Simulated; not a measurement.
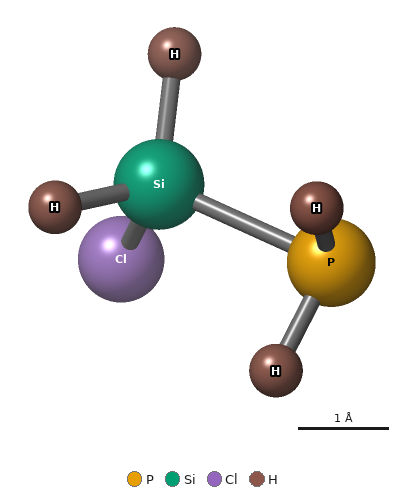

*The structure as given in the input (ball-and-stick view, seen at a tilt).*

Bond lengths as drawn: Cl–Si 2.06 Å, H–P 1.42 Å, H–Si 1.48 Å and P–Si 2.25 Å.

**SiPH4Cl (charge +1): single-point calculation**

The run: single-point calculation of SiPH4Cl, charge +1, multiplicity 2. Method and program: UKS wB97M-V/aug-cc-pVTZ.

The geometry comes from this level: PBE0-D4/def2-TZVP.

The input
```yaml
crystal:
  periodic: [false, false, false]
  atoms:
    - {symbol: P, position_ang: [-1.489501, 0.145015, -0.279860]}
    - {symbol: Si, position_ang: [0.627878, -0.034864, 0.444640]}
    - {symbol: Cl, position_ang: [0.826479, -1.849760, 1.394309]}
    - {symbol: H, position_ang: [-1.259124, -0.706526, -1.393657]}
    - {symbol: H, position_ang: [-1.183519, 1.325874, -1.013663]}
    - {symbol: H, position_ang: [0.890878, 1.039424, 1.432668]}
    - {symbol: H, position_ang: [1.648110, 0.012836, -0.630138]}
basis:
  gaussian: {orbitals: aug-cc-pVTZ, fitting: {mean_field: def2-universal-jkfit}}
total_charge: 1
magnetization: {spin_polarized: true, initial_magnetization: 1}
hamiltonian: {xc: {name: wB97M-V}, dispersion: d4}
accuracy: high
output: {forces: true}
```

Run on 2 threads of Arm Neoverse V1, 23 GiB of memory available, shared host.

Launch command:
```bash
dft run in.yaml --threads 2 --pin off --events-out ev --progress --plain --max-ram 4352MiB
```

Log
```
Error: invalid value for `hamiltonian.dispersion`: no damping is tabulated for this functional; type it, or the functional that lends it
```

What the run reported

- outcome: refused by the program

Diagnosis

The input was spoiled on purpose: damping. The program refused the input: “invalid value for `hamiltonian.dispersion`: no damping is tabulated for this functional; type it, or the functional that lends it”

Cost: the run behind this (7 atoms in its input) lasted 0.05 s of wall time on 2 threads of Arm Neoverse V1. The machine was shared, and the program was a development build.
